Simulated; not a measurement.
**AsPb: a trial structure relaxed**

Where does AsPb go from the start given, random cell with space group Cmc2_1 (No. 36)?

Program: an electronic-structure code. Level of theory: DFT PBE, scalar-relativistic, plane waves, PAW. These are calculated values, not measurements.

## (1) The system as given

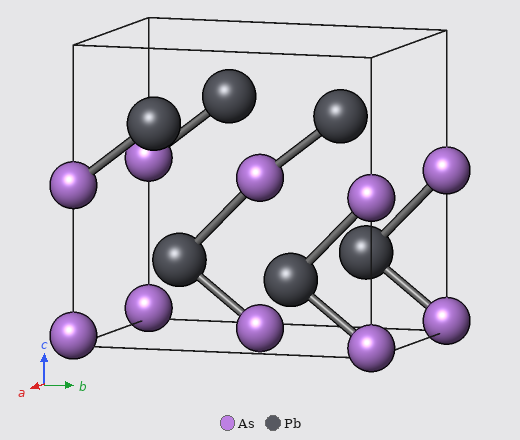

Start, viewed slightly off an axis; arsenic purple, lead dark grey. Atoms on the faces are drawn again on the opposite ones. The cell drawn here is the conventional one.

Structure file:

```
CELL_PARAMETERS angstrom
2.55562 -3.45680 0.00000
2.55562 3.45680 0.00000
0.00000 0.00000 6.65670
ATOMIC_POSITIONS crystal
As 0.00000 0.00000 0.46586
As 0.00000 0.00000 0.96586
Pb 0.27029 0.72971 0.25000
Pb 0.72971 0.27029 0.75000
```

## (2) A loose first relaxation

input.yaml reads:

```yaml
crystal:
  lattice:
    - [2.555620273, -3.4568037674, 0.0]
    - [2.555620273, 3.4568037674, 0.0]
    - [0.0, 0.0, 6.6567015369]
  atoms:
    - { symbol: As, position: [0.0, 0.0, 0.4658597923] }
    - { symbol: As, position: [0.0, 0.0, 0.9658597923] }
    - { symbol: Pb, position: [0.2702931594, 0.7297068406, 0.25] }
    - { symbol: Pb, position: [0.7297068406, 0.2702931594, 0.75] }
basis:
  ecutwfc: 420
kpoints:
  mp_grid: { grid: [4, 4, 4] }
hamiltonian:
  xc: pbe
scf:
  occupations: { method: gaussian, width: 0.1 }
  lower_state_search: "off"
output:
  forces: true
  stress: true
  eigenvalues: true
relax:
  adjacent_minimum: "off"
  f_tol: 0.04
  max_steps: 70
  cell: { stress_tol: 0.4 }
```

The run is started by

```console
$ dft run input.yaml --threads 1 --pin off --max-ram 2560MiB --backend cpu --events-out ev --progress --plain --runs-dir out
```

Output:

```text
Warning: RAYON_NUM_THREADS=1 ignored (pool sized by the plan → 1); use --threads N
Engine: dft, aarch64-unknown-linux-gnu
Pseudopotentials: kind: paw
Pseudopotential: As, paw, valence charge 15, recommended cutoff 420 eV (normal), As.paw
Pseudopotential: Pb, paw, valence charge 14, recommended cutoff 420 eV (normal), Pb.paw
Functional definition: PBE
  parameter kappa = 0.804
  parameter beta = 0.06672455060314922
  exchange = pbe_x(kappa = kappa, mu = beta*pi^2/3)
  correlation = pbe_c(beta = beta)
Crystal: 4 atoms, lattice volume = 117.614 Å³
Basis set: ecut = 420 eV, 2281 PW (Γ), exchange–correlation on 60×60×90 points (8 copies of the dense FFT grid, shifted against one another)
Bands: 35, of which v1, the nominal top of the filled ones, is band 29 counted from 1 (28 counted from 0)
Symmetry: 4 space group operations
Space group: Cmc21 (ITA 36), of the structure as read, at distance tolerance 4.9e-5 Å
k-points: 21 of 64 (time reversal used)
Non-local potential: As, projectors of the file, l = 0: 2, l = 1: 2, l = 2: 3, l = 3: 1
Non-local potential: Pb, projectors of the file, l = 0: 2, l = 1: 2, l = 2: 2, l = 3: 2
PAW form: soft (Blöchl's): semilocal exchange-correlation on the pseudo side does not see the compensation charge
PAW one-centre angular grid: As, 590 points (default); XC on 64 Gauss nodes
PAW one-centre angular grid: Pb, 590 points (default); XC on 64 Gauss nodes
Initial density: superposition of atomic densities (neutral atoms: chi_scale 0, normalization atom), corrected by the library's trained network
Initial wavefunctions: pseudopotential atomic-orbital guess
Functional: x = pbe(κ = 0.804, μ = 0.2195149727645171), c = pbe(β = 0.06672455060314922)
SCF iter   1: F=—  HF=-33521.940642 eV  |F-HF|=—  |Δ(HF+E_count)|=         —  Δρ=1.82e-3  dr2=5.65e-3  ethr=1.77e-3  ⟨swp⟩=8.5  Hψ=3575  notcnv=0
preconditioner: auto → LDOS  [insulator: Δε(μ)=0.132 eV  Ē_g=14.417 eV  σ=0.100 eV  W_gap=0.56  n_scr=22 (ndim 8)  ℏωp=21.1 eV  f_vac=0.058  D(μ)=2.63/eV (n_scr^D=18)  ε∞_Penn≈3.1  β→1.0]
SCF iter   2: F=—  HF=-33521.940305 eV  |F-HF|=—  |Δ(HF+E_count)|=   3.37e-4  Δρ=7.97e-4  dr2=9.14e-4  ethr=9.75e-6  ⟨swp⟩=2.0  Hψ=1527  notcnv=0  defer=7
SCF iter   3: F=—  HF=-33521.940084 eV  |F-HF|=—  |Δ(HF+E_count)|=   2.21e-4  Δρ=3.86e-4  dr2=2.72e-4  ethr=1.58e-6  ⟨swp⟩=2.0  Hψ=1324  notcnv=0  defer=7
SCF iter   4: F=—  HF=-33521.939966 eV  |F-HF|=—  |Δ(HF+E_count)|=   1.18e-4  Δρ=1.66e-4  dr2=4.72e-5  ethr=4.69e-7  ⟨swp⟩=2.0  Hψ=1327  notcnv=0  defer=7
SCF iter   5: F=—  HF=-33521.939961 eV  |F-HF|=—  |Δ(HF+E_count)|=   5.11e-6  Δρ=4.16e-5  dr2=3.66e-6  ethr=8.14e-8  ⟨swp⟩=3.0  Hψ=1375  notcnv=0  defer=7
SCF iter   6: F=-33521.939959 eV  HF=-33521.939960 eV  |F-HF|=4.59e-8  |Δ(HF+E_count)|=   1.79e-6  Δρ=7.48e-6  dr2=6.77e-8  ethr=1.72e-10  ⟨swp⟩=11.2  Hψ=4368  notcnv=0
SCF 1 converged in 6 iterations: F = -33521.939959 eV  dr2 = 6.77e-8
relax step   1: F+E_penalty+E_count = -33521.93995946 eV  Δ(F+E_penalty+E_count) = +0.000e0 eV  max|allowed force component| = 4.959e0 eV/Å  Δτ_max = 0.0000 Å  P = +12.385 GPa  Ω = 117.614 Å³  (6 SCF iters, dr2 threshold 1.00e-7 eV, accepted)
Crystal: 4 atoms, lattice volume = 122.143 Å³
Basis set: ecut = 420 eV, 2401 PW (Γ), exchange–correlation on 60×60×90 points (8 copies of the dense FFT grid, shifted against one another)
Initial density: handed on by an earlier stage of this run
Initial wavefunctions: those handed on with the density
iter 1 solved again at ethr=9.97e-5 eV; its pass at ethr=3.10e-3 eV (dr2=5.78e-2 eV) is discarded
SCF iter   1: F=—  HF=-33523.846219 eV  |F-HF|=—  |Δ(HF+E_count)|=         —  Δρ=6.98e-3  dr2=5.91e-2  ethr=9.97e-5  ⟨swp⟩=1.5  Hψ=4058  notcnv=0
preconditioner: auto → LDOS  [metal: Δε(μ)=0.051 eV  Ē_g=14.070 eV  σ=0.100 eV  W_gap=0.27  n_scr=30 (ndim 8)  ℏωp=20.7 eV  f_vac=0.053  D(μ)=3.64/eV (n_scr^D=22)  β→1.0]
SCF iter   2: F=—  HF=-33523.841267 eV  |F-HF|=—  |Δ(HF+E_count)|=   4.95e-3  Δρ=3.43e-3  dr2=1.63e-2  ethr=9.97e-5  ⟨swp⟩=2.0  Hψ=1260  notcnv=0
SCF iter   3: F=—  HF=-33523.837079 eV  |F-HF|=—  |Δ(HF+E_count)|=   4.19e-3  Δρ=1.17e-3  dr2=2.34e-3  ethr=2.81e-5  ⟨swp⟩=2.0  Hψ=1372  notcnv=0
SCF iter   4: F=—  HF=-33523.836320 eV  |F-HF|=—  |Δ(HF+E_count)|=   7.59e-4  Δρ=3.52e-4  dr2=2.01e-4  ethr=4.03e-6  ⟨swp⟩=2.0  Hψ=1327  notcnv=0
SCF iter   5: F=—  HF=-33523.836325 eV  |F-HF|=—  |Δ(HF+E_count)|=   4.91e-6  Δρ=8.81e-5  dr2=1.44e-5  ethr=3.47e-7  ⟨swp⟩=2.0  Hψ=1135  notcnv=0
SCF iter   6: F=—  HF=-33523.836324 eV  |F-HF|=—  |Δ(HF+E_count)|=   8.29e-7  Δρ=2.53e-5  dr2=6.80e-7  ethr=2.49e-8  ⟨swp⟩=2.0  Hψ=1347  notcnv=0
SCF iter   7: F=-33523.836325 eV  HF=-33523.836325 eV  |F-HF|=3.01e-8  |Δ(HF+E_count)|=   1.17e-7  Δρ=7.58e-6  dr2=1.11e-7  ethr=6.90e-10  ⟨swp⟩=7.0  Hψ=3428  notcnv=0
SCF 2 converged in 7 iterations: F = -33523.836325 eV  dr2 = 1.11e-7
relax step   2: F+E_penalty+E_count = -33523.83632458 eV  Δ(F+E_penalty+E_count) = -1.896e0 eV  max|allowed force component| = 1.929e0 eV/Å  Δτ_max = 0.1947 Å  P = +2.413 GPa  Ω = 122.143 Å³  energy of the carried Pulay correction = -6.102e-4 eV  (7 SCF iters, dr2 threshold 4.00e-7 eV, accepted)
Crystal: 4 atoms, lattice volume = 116.792 Å³
Basis set: ecut = 420 eV, 2289 PW (Γ), exchange–correlation on 60×60×90 points (8 copies of the dense FFT grid, shifted against one another)
iter 1 solved again at ethr=5.76e-5 eV; its pass at ethr=3.10e-3 eV (dr2=3.34e-2 eV) is discarded
SCF iter   1: F=—  HF=-33524.566101 eV  |F-HF|=—  |Δ(HF+E_count)|=         —  Δρ=5.20e-3  dr2=3.38e-2  ethr=5.76e-5  ⟨swp⟩=2.2  Hψ=4473  notcnv=0
preconditioner: auto → LDOS  [metal: Δε(μ)=0.037 eV  Ē_g=14.067 eV  σ=0.100 eV  W_gap=0.21  n_scr=22 (ndim 8)  ℏωp=21.2 eV  f_vac=0.036  D(μ)=3.59/eV (n_scr^D=22)  β→1.0]
SCF iter   2: F=—  HF=-33524.566785 eV  |F-HF|=—  |Δ(HF+E_count)|=   6.84e-4  Δρ=3.54e-3  dr2=1.87e-2  ethr=5.76e-5  ⟨swp⟩=2.0  Hψ=1260  notcnv=0
SCF iter   3: F=—  HF=-33524.560740 eV  |F-HF|=—  |Δ(HF+E_count)|=   6.04e-3  Δρ=6.69e-4  dr2=7.03e-4  ethr=3.22e-5  ⟨swp⟩=2.0  Hψ=1131  notcnv=0
SCF iter   4: F=—  HF=-33524.560671 eV  |F-HF|=—  |Δ(HF+E_count)|=   6.90e-5  Δρ=1.51e-4  dr2=2.38e-5  ethr=1.21e-6  ⟨swp⟩=2.0  Hψ=1344  notcnv=0
SCF iter   5: F=—  HF=-33524.560669 eV  |F-HF|=—  |Δ(HF+E_count)|=   1.88e-6  Δρ=6.18e-5  dr2=4.07e-6  ethr=4.10e-8  ⟨swp⟩=2.0  Hψ=1348  notcnv=0
SCF iter   6: F=-33524.560672 eV  HF=-33524.560672 eV  |F-HF|=1.07e-7  |Δ(HF+E_count)|=   2.21e-6  Δρ=1.81e-5  dr2=3.15e-7  ethr=6.90e-10  ⟨swp⟩=4.4  Hψ=3914  notcnv=0
SCF 3 converged in 6 iterations: F = -33524.560672 eV  dr2 = 3.15e-7
relax step   3: F+E_penalty+E_count = -33524.56067177 eV  Δ(F+E_penalty+E_count) = -7.243e-1 eV  max|allowed force component| = 8.792e-1 eV/Å  Δτ_max = 0.1955 Å  P = +0.815 GPa  Ω = 116.792 Å³  energy of the carried Pulay correction = +1.133e-4 eV  (6 SCF iters, dr2 threshold 4.00e-7 eV, accepted)
[... from here on, the SCF cycles and remarks between the steps are left out ...]
relax step   4: F+E_penalty+E_count = -33524.83815821 eV  Δ(F+E_penalty+E_count) = -2.775e-1 eV  max|allowed force component| = 1.189e-1 eV/Å  Δτ_max = 0.1303 Å  P = +0.960 GPa  Ω = 113.096 Å³  energy of the carried Pulay correction = +6.328e-4 eV  (6 SCF iters, dr2 threshold 4.00e-7 eV, accepted)
relax step   5: F+E_penalty+E_count = -33524.87252605 eV  Δ(F+E_penalty+E_count) = -3.437e-2 eV  max|allowed force component| = 7.470e-2 eV/Å  Δτ_max = 0.0186 Å  P = +0.638 GPa  Ω = 113.597 Å³  energy of the carried Pulay correction = +5.613e-4 eV  (6 SCF iters, dr2 threshold 4.00e-7 eV, accepted)
relax step   6: F+E_penalty+E_count = -33524.88529555 eV  Δ(F+E_penalty+E_count) = -1.277e-2 eV  max|allowed force component| = 3.373e-2 eV/Å  Δτ_max = 0.1002 Å  P = +0.321 GPa  Ω = 114.327 Å³  energy of the carried Pulay correction = +4.579e-4 eV  (6 SCF iters, dr2 threshold 4.00e-7 eV, accepted)
relax step   7: F+E_penalty+E_count = -33524.89321002 eV  Δ(F+E_penalty+E_count) = -7.914e-3 eV  max|allowed force component| = 1.335e-2 eV/Å  Δτ_max = 0.0290 Å  P = -0.031 GPa  Ω = 115.317 Å³  energy of the carried Pulay correction = +3.186e-4 eV  (5 SCF iters, dr2 threshold 4.00e-7 eV, accepted)
relax step   8: F+E_penalty+E_count = -33524.89356938 eV  Δ(F+E_penalty+E_count) = -3.594e-4 eV  max|allowed force component| = 1.096e-1 eV/Å  Δτ_max = 0.0818 Å  P = -0.397 GPa  Ω = 115.807 Å³  energy of the carried Pulay correction = +2.501e-4 eV  (6 SCF iters, dr2 threshold 4.00e-7 eV, accepted)
relax step   9: F+E_penalty+E_count = -33524.90313182 eV  Δ(F+E_penalty+E_count) = -9.562e-3 eV  max|allowed force component| = 1.867e-2 eV/Å  Δτ_max = 0.0603 Å  P = +0.168 GPa  Ω = 114.808 Å³  energy of the carried Pulay correction = +3.901e-4 eV  (6 SCF iters, dr2 threshold 4.00e-7 eV, accepted)
relax step  10: F+E_penalty+E_count = -33524.90859383 eV  Δ(F+E_penalty+E_count) = -5.462e-3 eV  max|allowed force component| = 1.888e-2 eV/Å  Δτ_max = 0.0000 Å  P = +0.263 GPa  Ω = 114.808 Å³  stress off target by 6.27e-1 GPa  SCF on the basis re-selected at this cell (its energy is not comparable with the rows above)  (5 SCF iters)
relax step  11: F+E_penalty+E_count = -33524.91171404 eV  Δ(F+E_penalty+E_count) = -3.120e-3 eV  max|allowed force component| = 1.236e-2 eV/Å  Δτ_max = 0.0229 Å  P = -0.045 GPa  Ω = 115.364 Å³  energy of the carried Pulay correction = -6.975e-5 eV  (5 SCF iters, dr2 threshold 4.00e-7 eV, accepted)
relax step  12: F+E_penalty+E_count = -33524.91209482 eV  Δ(F+E_penalty+E_count) = -3.808e-4 eV  max|allowed force component| = 2.048e-2 eV/Å  Δτ_max = 0.0267 Å  P = +0.004 GPa  Ω = 115.381 Å³  energy of the carried Pulay correction = -7.143e-5 eV  (7 SCF iters, accepted)
iter 1 solved again at ethr=1.30e-7 eV; its pass at ethr=3.10e-3 eV (dr2=7.54e-5 eV) is discarded
SCF iter   1: F=—  HF=-33524.912206 eV  |F-HF|=—  |Δ(HF+E_count)|=         —  Δρ=2.58e-5  dr2=7.87e-8  ethr=1.30e-7  ⟨swp⟩=3.1  Hψ=4893  notcnv=0
preconditioner: auto → LDOS  [insulator: Δε(μ)=0.187 eV  Ē_g=14.146 eV  σ=0.100 eV  W_gap=0.60  n_scr=22 (ndim 8)  ℏωp=21.3 eV  f_vac=0.043  D(μ)=0.71/eV (n_scr^D=2)  ε∞_Penn≈3.3  β→1.0]
SCF iter   2: F=—  HF=-33524.912199 eV  |F-HF|=—  |Δ(HF+E_count)|=   6.88e-6  Δρ=1.97e-6  dr2=3.14e-9  ethr=1.36e-10  ⟨swp⟩=2.3  Hψ=1358  notcnv=0
SCF iter   3: F=—  HF=-33524.912199 eV  |F-HF|=—  |Δ(HF+E_count)|=   3.02e-9  Δρ=9.83e-7  dr2=1.59e-9  ethr=4.41e-12  ⟨swp⟩=7.4  Hψ=3399  notcnv=0
SCF iter   4: F=-33524.912199 eV  HF=-33524.912199 eV  |F-HF|=4.95e-10  |Δ(HF+E_count)|=   1.30e-9  Δρ=3.80e-7  dr2=1.48e-10  ethr=2.73e-12  ⟨swp⟩=4.4  Hψ=2321  notcnv=0
SCF 13 converged in 4 iterations: F = -33524.912199 eV  dr2 = 1.48e-10
relax step  13: F+E_penalty+E_count = -33524.91219938 eV  Δ(F+E_penalty+E_count) = -1.046e-4 eV  max|allowed force component| = 2.047e-2 eV/Å  Δτ_max = 0.0000 Å  P = +0.004 GPa  Ω = 115.381 Å³  stress off target by 9.84e-2 GPa  SCF on the basis re-selected at this cell (its energy is not comparable with the rows above)  (4 SCF iters)
basis re-selected at this cell: Δ(F+E_penalty+E_count) = -1.046e-4 eV, ΔP = +0.000 GPa vs the last step (what re-selecting the basis moved, of the pressure what is left beyond the Pulay correction that the steps carried, after the strain that the cell walked since its last selection, with what the two solves' SCF thresholds leave and, on support functions, any second-order correction that the steps lacked; it is no measure of the basis error at this ecutwfc). This SCF's stress stands 9.84e-2 GPa from its target on what of the cell is left free (relax.cell.stress_tol is 4.00e-1 GPa) and its largest allowed force component is 2.05e-2 eV/Å (relax.f_tol is 4.00e-2 eV/Å): within both
SCF converged after 4 iterations
Free energy (F): -33524.912199 eV
Harris-Foulkes:  -33524.912199 eV  (|F-HF|=4.95e-10)
Internal energy: -33524.908674 eV  (E = F + TS)
E sigma→0 (E₀):  -33524.910437 eV
Entropy (-TS):   -0.003525 eV (-0.881 meV/atom)
Fermi energy:    9.094444 eV
--- Per-component energies (eV) ---
  E_band       = -612.620325
  E_kinetic    = 779.799514
  E_local      = -5988.893348  (includes V_loc(G=0)·N_el)
  E_nonlocal   = -642.435666
  E_hartree    = 2930.870162
  E_xc         = -599.216165
  E_vxc        = -422.154617  (∫ρ·V_xc dr)
  E_paw        = -24478.715076  (= ΣΔE_a)
  E_vpaw       = -200.677785  (= ΣTr[D̂ρ^β])
  E_aug_tail   = 0.000109  (compensation charges beyond the density's cutoff)
  E_ewald      = -5526.318205
  E_smearing   = -0.003525  (= −TS)
  E_closure    = -0.000000  (closes the sum)
  Σ components = -33524.912199   (vs F -33524.912199, Δ=0.00e0)
--- Forces (eV/Å), atoms counted from 1 ---
  atom   1  As    -0.00000000    -0.02047316     0.00749480
  atom   2  As     0.00000000     0.02047316     0.00749480
  atom   3  Pb     0.00000000     0.00101967    -0.00749510
  atom   4  Pb    -0.00000000    -0.00101967    -0.00749510
  max |Σ_I F_I| component: 5.89e-7 eV/Å
--- Stress (GPa, compression-positive) ---
        0.098358       0.000000       0.000000
        0.000000      -0.051410      -0.000000
        0.000000      -0.000000      -0.035924
  P = ⅓ Tr σ = 0.0037 GPa (0.037 kbar)
--- Band table (eV; the first three rows and the last of 21) ---
  k-point 0: bands = ["-26.3251", "-26.2983", "-26.2971", "-26.2916", "-26.2883", "-26.2871", "-26.2378", "-26.2378", "-26.2369", "-26.2368", "-7.8292", "-7.8290", "-7.8188", "-7.8186", "-7.8171", "-7.8077", "-7.8075", "-7.7914", "-7.7719", "-7.7703", "-3.4588", "-0.4739", "1.0705", "2.9376", "6.8235", "6.8425", "7.1674", "9.0210", "9.0749", "9.6235", "9.6968", "9.7085", "11.8453", "13.5538", "13.5594"]
  k-point 1: bands = ["-26.3202", "-26.2968", "-26.2965", "-26.2956", "-26.2898", "-26.2886", "-26.2377", "-26.2376", "-26.2370", "-26.2370", "-7.8394", "-7.8393", "-7.8199", "-7.8194", "-7.8130", "-7.7984", "-7.7982", "-7.7948", "-7.7696", "-7.7686", "-3.2188", "-1.4103", "2.0488", "2.9806", "7.0191", "7.0381", "7.1890", "8.3972", "8.3996", "10.2121", "10.2251", "10.2708", "10.2920", "12.6050", "12.6114"]
  k-point 2: bands = ["-26.3084", "-26.3084", "-26.2933", "-26.2933", "-26.2921", "-26.2921", "-26.2374", "-26.2374", "-26.2373", "-26.2373", "-7.8365", "-7.8365", "-7.8361", "-7.8361", "-7.8035", "-7.8035", "-7.7771", "-7.7771", "-7.7768", "-7.7768", "-2.5124", "-2.5124", "2.8820", "2.8820", "7.5816", "7.5816", "7.5954", "7.5954", "8.1083", "8.1083", "11.2932", "11.2932", "11.3037", "11.3037", "11.3543"]
  k-point 20: bands = ["-26.3083", "-26.3083", "-26.2933", "-26.2933", "-26.2921", "-26.2921", "-26.2373", "-26.2373", "-26.2372", "-26.2372", "-7.8458", "-7.8458", "-7.8167", "-7.8167", "-7.8099", "-7.8099", "-7.7875", "-7.7875", "-7.7762", "-7.7762", "-1.4538", "-1.4538", "0.8358", "0.8358", "6.6650", "6.6650", "6.7487", "6.7487", "8.2627", "8.2627", "12.1574", "12.1574", "13.4455", "13.4455", "13.6763"]
--- Relaxed structure (11 steps of the walk, 11 accepted, 2 SCFs on fresh bases) ---
  F+E_penalty+E_count = -33524.91219938 eV   max|allowed force component| = 2.047e-2 eV/Å   (the final SCF, on the basis selected at the relaxed cell)
  cell:  # Å, volume = 115.3810 Å³
    - [2.350878166584378, -4.084389876403174, -1.614487026375584e-17]
    - [2.350878166584378, 4.084389876403174, 1.614487026375586e-17]
    - [2.045895845647206e-32, 3.108987085449412e-17, 6.008236177565556]
  atoms:
    - { symbol: As, position: [-0.0012678431967311564, 0.0012678431967311564, 0.4685496947785626] }
    - { symbol: As, position: [0.0012678431967311579, -0.0012678431967311579, 0.9685496947785626] }
    - { symbol: Pb, position: [0.3328163976617917, 0.6671836023382083, 0.24731009752143754] }
    - { symbol: Pb, position: [0.6671836023382083, 0.3328163976617917, 0.7473100975214376] }
```

It took 2.1 min on 1 thread of Arm Neoverse V2, shared host; peak memory 0.37 GiB.

Relaxation path:

| step | energy from step 1 (eV/cell) | largest force component (eV/Å) | pressure (GPa) | volume (Å³) |
| --- | --- | --- | --- | --- |
| 1 | 0.0000 | 4.9594 | 12.39 | 117.61 |
| 2 | -1.8964 | 1.9295 | 2.41 | 122.14 |
| 3 | -2.6207 | 0.8792 | 0.81 | 116.79 |
| 4 | -2.8982 | 0.1189 | 0.96 | 113.10 |
| 5 | -2.9326 | 0.0747 | 0.64 | 113.60 |
| 6 | -2.9453 | 0.0337 | 0.32 | 114.33 |
| 7 | -2.9533 | 0.0134 | -0.03 | 115.32 |
| 8 | -2.9536 | 0.1096 | -0.40 | 115.81 |
| 9 | -2.9632 | 0.0187 | 0.17 | 114.81 |
| 10 | -2.9686 | 0.0189 | 0.26 | 114.81 |
| 11 | -2.9718 | 0.0124 | -0.04 | 115.36 |
| 12 | -2.9721 | 0.0205 | 0.00 | 115.38 |
| 13 | -2.9722 | 0.0205 | 0.00 | 115.38 |

Step 1 is the start. Steps 10, 13 each repeat the geometry before them on a plane-wave basis chosen anew, so the energy can jump there without any move.

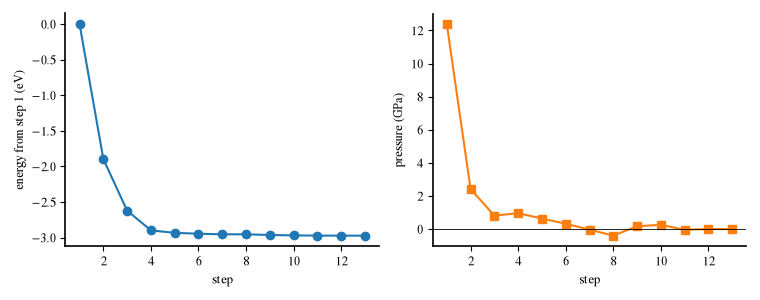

Energy and pressure along the relaxation.

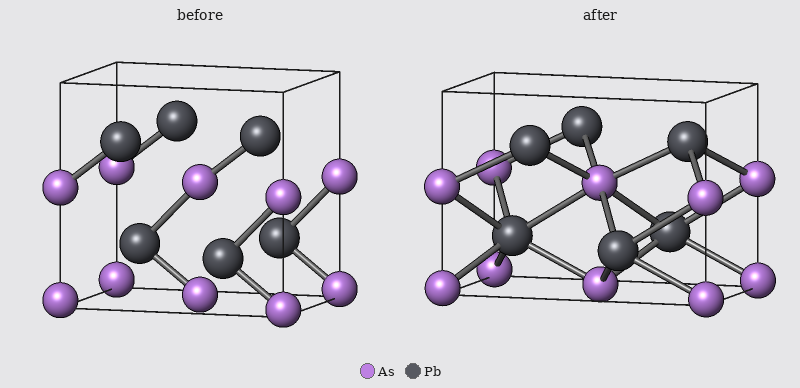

Before and after, at one scale.

Lengths and angles in the start's conventional setting:

|  | before | after | change |
| --- | --- | --- | --- |
| a (Å) | 5.111 | 4.702 | -8.0 % |
| b (Å) | 6.914 | 8.169 | +18.2 % |
| c (Å) | 6.657 | 6.008 | -9.7 % |
| volume (Å³/atom) | 29.40 | 28.85 | -1.9 % |
| shortest distance (Å) | 2.357 | 3.004 | +27.4 % |
| space group (0.01 Å) | Cmc2_1 | Cmc2_1 | same |

The run keeps the 4 symmetry operations of the start, so it could not have lowered the symmetry.

(Continued in part 2 of 2.)
